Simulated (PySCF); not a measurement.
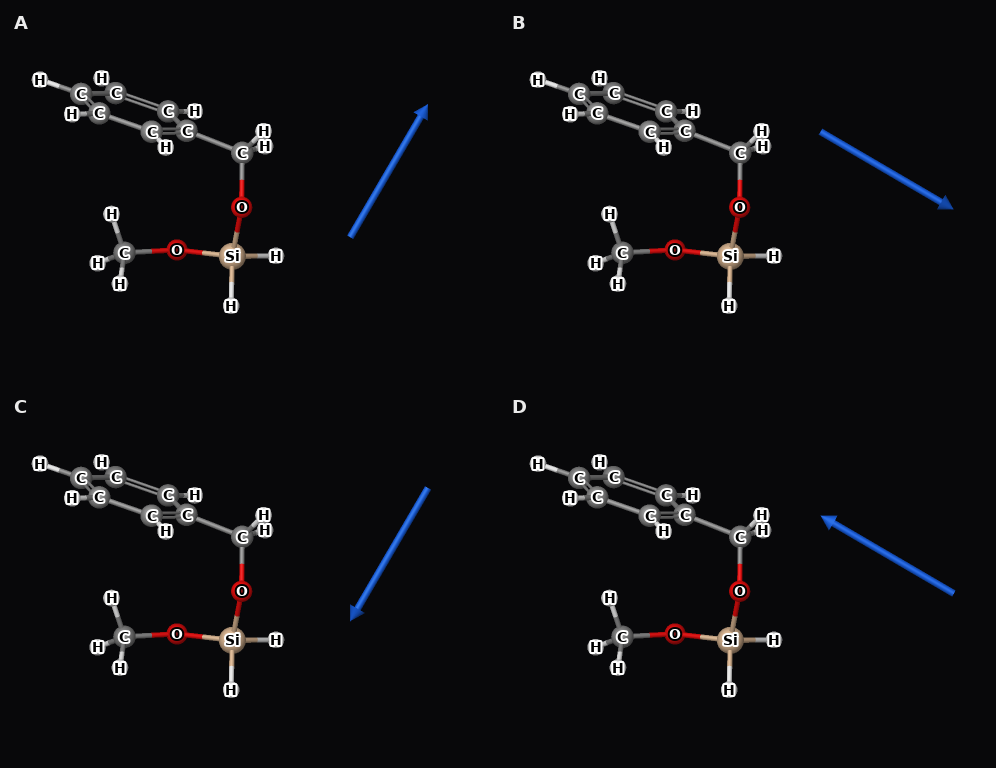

The same molecule four times, each with an arrow. The computed structure is the end point of a PBE0-D3(BJ)/def2-SVP optimisation. No frequency run is at hand to confirm it as a minimum. Level of theory: PBE0/pcSseg-1 in benzene (IEF-PCM) (PySCF 2.14.0).

Question: Which arrow points along the dipole moment, from the negative to the positive end?

Answer: D. The dipole moment is 1.43 D.

Time and hardware: the PBE0/pcSseg-1 NMR shielding run behind this (23 atoms in its input) needed 56 s of wall time on one thread of Arm Neoverse V2, with a peak memory of 1.4 GiB. The host was shared, so the time is rough.
